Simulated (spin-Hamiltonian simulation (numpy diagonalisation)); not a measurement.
# Powder EPR of Cu²⁺ at 9.8 GHz

The curve is the simulated first-derivative EPR signal of Cu²⁺ in a compressed octahedron in a powder at 9.8 GHz. The parameters are chosen ones, not those of a real sample.

Parameters: spin S = 1/2; g⊥ = 2.2992 and g∥ = 2.0229; A(⁶³Cu) = −46.6, −3.19 and 199 MHz along x, y and z; line width 3 mT from peak to peak.

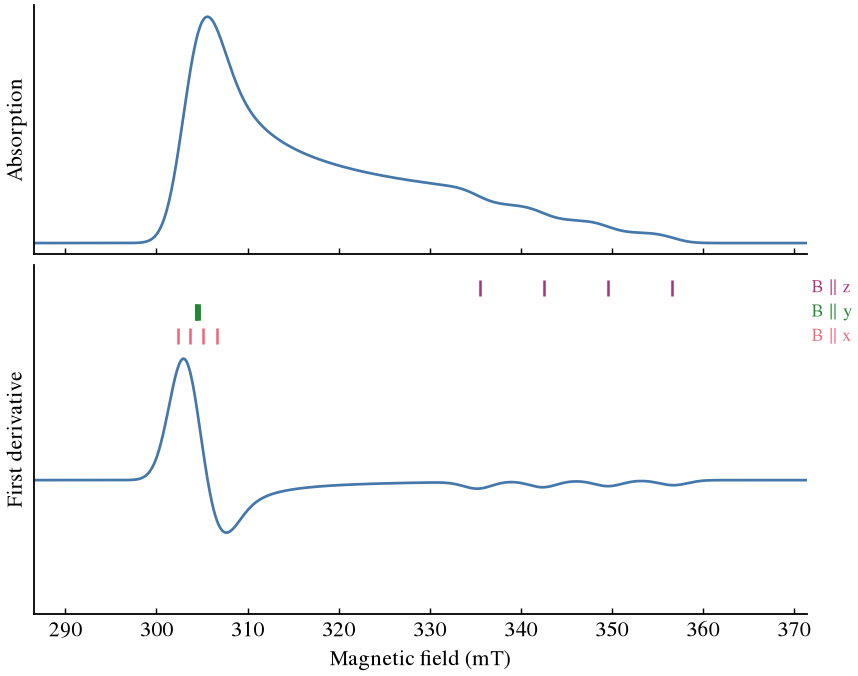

The marks above the curve show where single crystallites absorb with the field along the named axis, the nucleus included. The ⁶³Cu nucleus (spin 3/2) splits the signal into four. The widest comb belongs to crystallites whose z axis lies along the field: 335.6 to 356.7 mT in steps of 7.03 mT, which is |A| = 199 MHz at g = 2.023. Natural copper also holds ⁶⁵Cu, with the same spin and a 7 % larger coupling.
